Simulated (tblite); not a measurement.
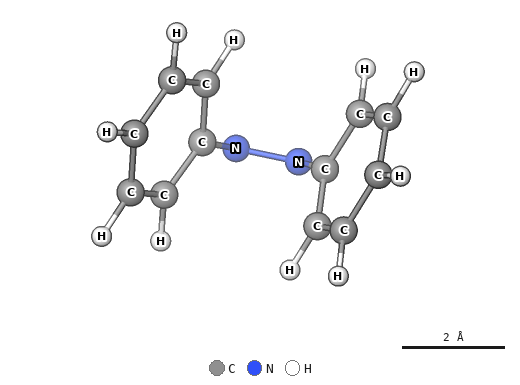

This is the input geometry for a relaxation of C₁₂H₁₀N₂. The picture is a ball-and-stick view, seen face on.

Theory: GFN2-xTB geometry optimisation, gas phase (tblite).

```xyz
24

C    -2.5950    0.8708    0.1688
C    -2.5565   -0.3383    0.8078
C    -1.7498   -1.3309    0.2895
C    -1.0088   -1.1302   -0.8913
N    -0.2109   -2.2151   -1.3608
N     1.0220   -2.1419   -1.0911
C     1.4088   -0.9896   -0.3376
C     1.9850    0.1006   -0.9584
C     2.3772    1.2346   -0.3038
C     2.1923    1.3279    1.0818
C     1.6225    0.2448    1.7241
C     1.2306   -0.9052    1.0369
C    -1.0837    0.0927   -1.5019
C    -1.8669    1.1043   -1.0008
H    -3.2410    1.6575    0.6043
H    -3.1137   -0.5516    1.7413
H    -1.6792   -2.3138    0.7653
H     2.1327    0.0643   -2.0315
H     2.8193    2.0689   -0.8649
H     2.5118    2.2306    1.6005
H     1.4567    0.2615    2.8162
H     0.7920   -1.7097    1.6104
H    -0.5165    0.3077   -2.4051
H    -1.9406    2.0798   -1.4922
```

Question: Predict the outcome.

Answer: The largest moves after the best rigid fit, 1.48 Å, are those of H16 and H19. By element the largest moves are H 1.48 Å, C 1.03 Å, N 0.46 Å. Some distances before and after: N5–N6 1.264 → 1.225 Å, C4–N5 1.426 → 1.388 Å, C4–C13 1.369 → 1.398 Å, C1–H15 1.107 → 1.080 Å. Bond angles that change, for instance: N5–N6–C7 115.0° → 126.0°, C4–N5–N6 115.6° → 126.1°, C7–C8–C9 124.0° → 119.9°. Among other motions, torsion angles change about N6–C7 by about 35°, C4–N5 by about 35°. After 108 geometry steps the energy has fallen by 0.557 eV. Cost: 1.2 s on 2 threads of Intel(R) Xeon(R) Platinum 8488C, with other jobs on the host.

Step by step:

```json
{"step": "0", "E − E(0), eV": "0.0000"}
{"step": "1", "E − E(0), eV": "-0.1445"}
{"step": "2", "E − E(0), eV": "-0.2120"}
{"step": "3", "E − E(0), eV": "-0.2461"}
{"step": "4", "E − E(0), eV": "-0.2719"}
{"step": "5", "E − E(0), eV": "-0.2802"}
{"step": "6", "E − E(0), eV": "-0.2872"}
{"step": "7", "E − E(0), eV": "-0.2933"}
{"step": "8", "E − E(0), eV": "-0.2989"}
{"step": "9", "E − E(0), eV": "-0.3023"}
{"step": "10", "E − E(0), eV": "-0.3049"}
{"step": "15", "E − E(0), eV": "-0.3201"}
{"step": "20", "E − E(0), eV": "-0.3352"}
{"step": "25", "E − E(0), eV": "-0.3414"}
{"step": "31", "E − E(0), eV": "-0.3603"}
{"step": "36", "E − E(0), eV": "-0.3900"}
{"step": "41", "E − E(0), eV": "-0.4070"}
{"step": "46", "E − E(0), eV": "-0.4193"}
{"step": "51", "E − E(0), eV": "-0.4436"}
{"step": "56", "E − E(0), eV": "-0.4785"}
{"step": "62", "E − E(0), eV": "-0.5008"}
{"step": "67", "E − E(0), eV": "-0.5046"}
{"step": "72", "E − E(0), eV": "-0.5070"}
{"step": "77", "E − E(0), eV": "-0.5113"}
{"step": "82", "E − E(0), eV": "-0.5251"}
{"step": "87", "E − E(0), eV": "-0.5403"}
{"step": "93", "E − E(0), eV": "-0.5518"}
{"step": "98", "E − E(0), eV": "-0.5555"}
{"step": "103", "E − E(0), eV": "-0.5564"}
{"step": "108", "E − E(0), eV": "-0.5566"}
```

The structure at the end:

```xyz
24

C    -3.4387    0.4871    0.1296
C    -3.3922   -0.8502    0.4961
C    -2.3182   -1.6354    0.1325
C    -1.2477   -1.0732   -0.5685
N    -0.2492   -1.9260   -1.0175
N     0.9518   -1.6864   -1.0338
C     1.5812   -0.6279   -0.3940
C     2.6391   -0.0014   -1.0584
C     3.3646    0.9843   -0.4222
C     3.0814    1.3235    0.8929
C     2.0608    0.6752    1.5696
C     1.3025   -0.2865    0.9327
C    -1.2987    0.2748   -0.9360
C    -2.3962    1.0402   -0.5964
H    -4.2889    1.0937    0.4026
H    -4.2060   -1.2838    1.0583
H    -2.2698   -2.6784    0.4067
H     2.8502   -0.2801   -2.0797
H     4.1643    1.4843   -0.9487
H     3.6613    2.0856    1.3914
H     1.8479    0.9258    2.5985
H     0.5129   -0.8031    1.4604
H    -0.4896    0.7002   -1.5136
H    -2.4345    2.0776   -0.8948
```

After the run, drawn alike:

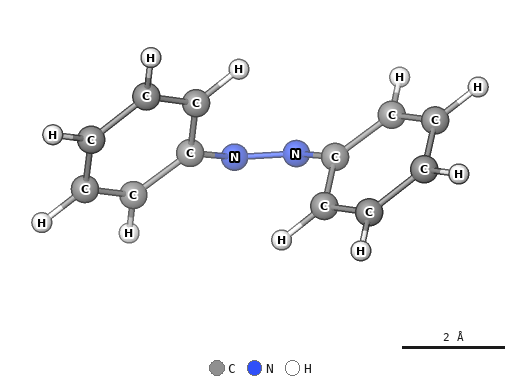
